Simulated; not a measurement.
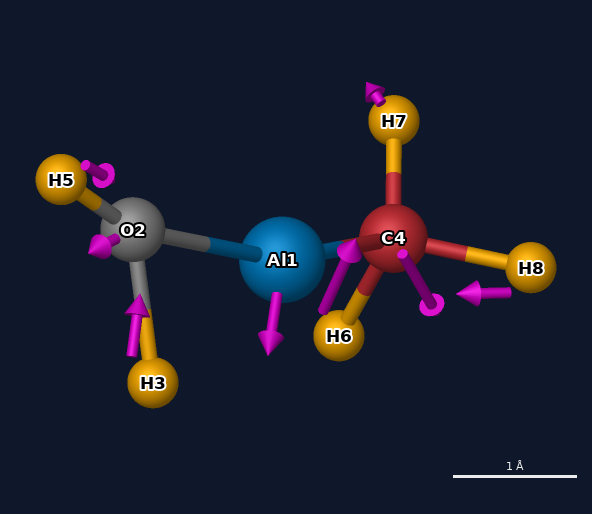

Arrows show the forces on the atoms, 0.4 Å of arrow for 1 eV/Å; forces under a tenth of the largest aren't drawn. Level of theory: BLYP-D4/def2-TZVPP.

Along which bond is the force strongest?

Answer. C4–H6, now 1.210 Å: the forces pull its atoms together, so a first step downhill shortens it.

List the force components in the frame of the picture (x right, y up, z towards the viewer), in eV/Å.

```json
{"atom": "Al1", "Fx": "−0.19", "Fy": "−1.26", "Fz": "0.63"}
{"atom": "O2", "Fx": "−0.57", "Fy": "−0.30", "Fz": "0.74"}
{"atom": "H3", "Fx": "0.17", "Fy": "1.30", "Fz": "−0.16"}
{"atom": "C4", "Fx": "0.73", "Fy": "−1.27", "Fz": "−2.06"}
{"atom": "H5", "Fx": "0.61", "Fy": "−0.35", "Fz": "−0.95"}
{"atom": "H6", "Fx": "0.67", "Fy": "1.48", "Fz": "1.66"}
{"atom": "H7", "Fx": "−0.32", "Fy": "0.44", "Fz": "−0.23"}
{"atom": "H8", "Fx": "−1.10", "Fy": "−0.03", "Fz": "0.38"}
```

The BLYP-D4/def2-TZVPP run behind this (8 atoms in its input) took 0.85 s of wall time on 4 threads (processor not recorded). The program was a development build.
